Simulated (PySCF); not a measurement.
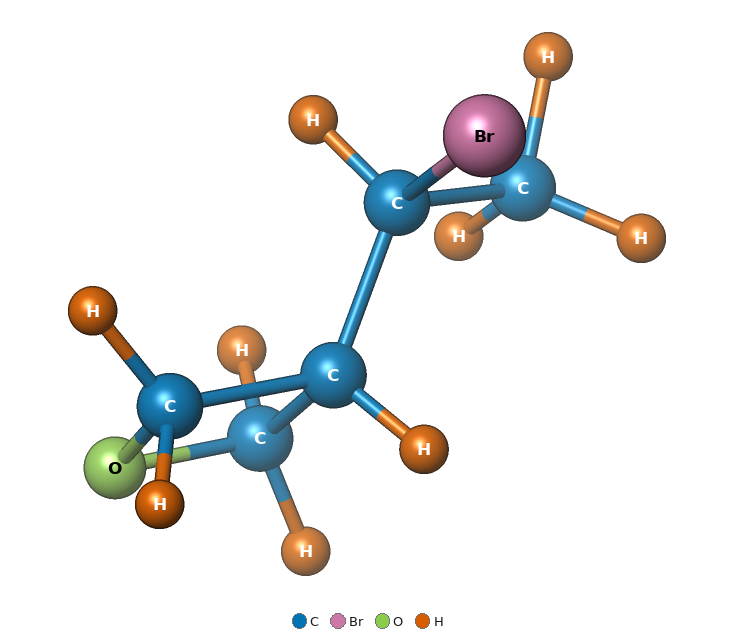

Orthographic view. Depth is shown by fading: the farther an atom, the more it takes the colour of the background. Geometry: a frame of a GFN2-xTB molecular-dynamics simulation, not a minimum.

Write the InChI string.

Answer. InChI=1S/C5H9BrO/c1-4(6)5-2-7-3-5/h4-5H,2-3H2,1H3/t4-/m0/s1

Time and hardware: the PBE0/pcSseg-1 NMR shielding run behind this (16 atoms in its input) took 80 s on one thread (processor not recorded).
